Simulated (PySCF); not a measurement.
# C5H10O3Si: what the fields show

```
atom    x (Å)    y (Å)    z (Å)
   C  -2.9320  -1.2682   0.4819
   C  -1.9181  -0.9987  -0.1355
  Si  -0.3755  -0.6207  -1.0592
   O  -0.1120   1.0112  -1.0324
   C  -1.0736   2.0291  -1.0598
   O   0.9173  -1.3922  -0.3776
   C   1.1332  -1.5459   0.9988
   O   1.0373  -0.3658   1.7037
   C   2.0608   0.5611   1.4414
   H  -3.8278  -1.5069   1.0280
   H  -0.4604  -1.1275  -2.4482
   H  -0.5965   2.9719  -0.7529
   H  -1.9114   1.8244  -0.3703
   H  -1.4873   2.1709  -2.0741
   H   0.3758  -2.2213   1.4311
   H   2.1387  -1.9979   1.1035
   H   2.0005   0.9533   0.4131
   H   1.9348   1.3938   2.1461
   H   3.0590   0.1103   1.5997
```

Geometry: PBE0-D3(BJ)/def2-SVP.

Method: PBE0/pcSseg-1, SCF density, gas phase, non-relativistic (PySCF).

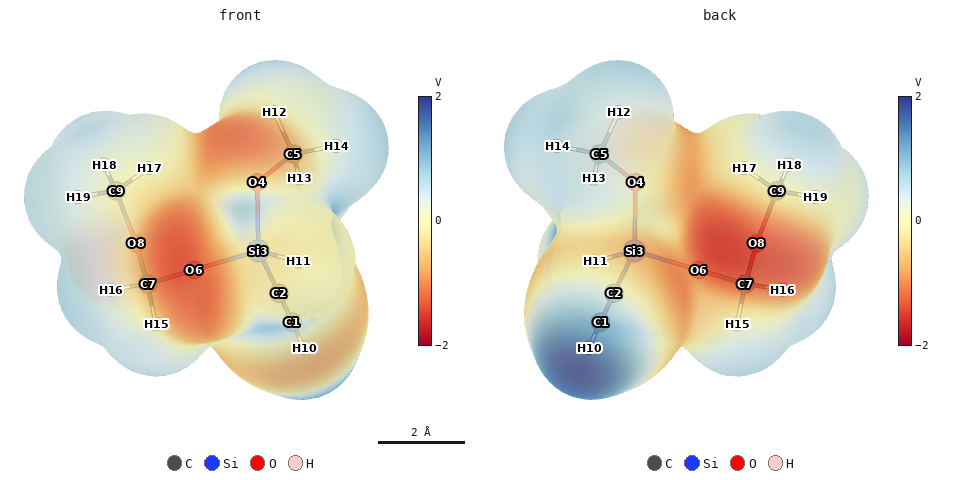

Figure 1. The molecular electrostatic potential painted on the density surface at 0.002 e/bohr³, seen from the front and from behind; the colour scale runs from red (negative) to blue (positive).

**Describe the electrostatic potential map.**

The most negative region (about −1.5 V, or −35 kcal/mol for a unit charge) lies over O8, the most positive (about +1.8 V, or +42 kcal/mol for a unit charge) over H10. O8 is a likely acceptor of a hydrogen bond.

**What dipole moment does the calculation give?**

Its dipole moment is 1.36 D.

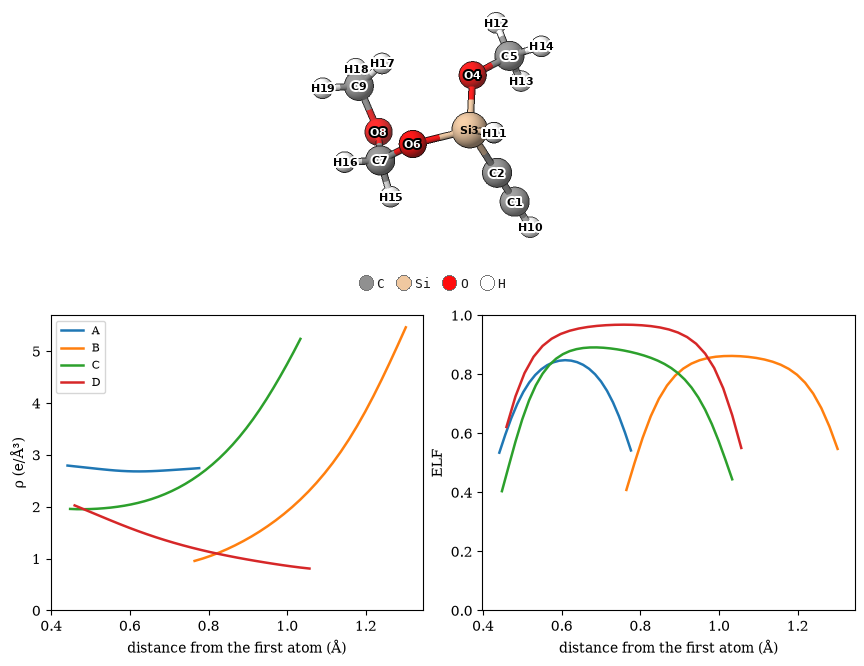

Figure 2. Total electron density and electron localisation function along straight lines between neighbouring atoms. The curves leave out the atomic cores. The structure is drawn too.

**Which curve belongs to which contact (C–C, C–O, C–Si and Si–O)? The first atom named is at distance zero.**

Curve A: C–C (1.22 Å): ρ at the midpoint is about 2.7 e/Å³; the ELF peaks at about 0.85 between the atoms: a multiple bond. Curve B: Si–O (1.65 Å): the density is about 1.1 e/Å³ at the midpoint; the ELF peaks at about 0.85 between the atoms: a polar covalent bond. Curve C: C–O (1.38 Å): the density is about 2.2 e/Å³ at the midpoint, with its minimum of 2 e/Å³ about 0.5 Å from C; the ELF peaks at about 0.90 between the atoms: a shared but strongly polarised pair. Curve D: C–Si (1.84 Å): the density is about 0.96 e/Å³ at the midpoint; the ELF peaks at about 0.95 between the atoms: a shared electron pair.

Run time: the PBE0/pcSseg-1 NMR shielding run behind this (19 atoms in its input) took 50 s on one thread of Arm Neoverse V1, with a peak memory of 1.1 GiB. The host was shared with other jobs.
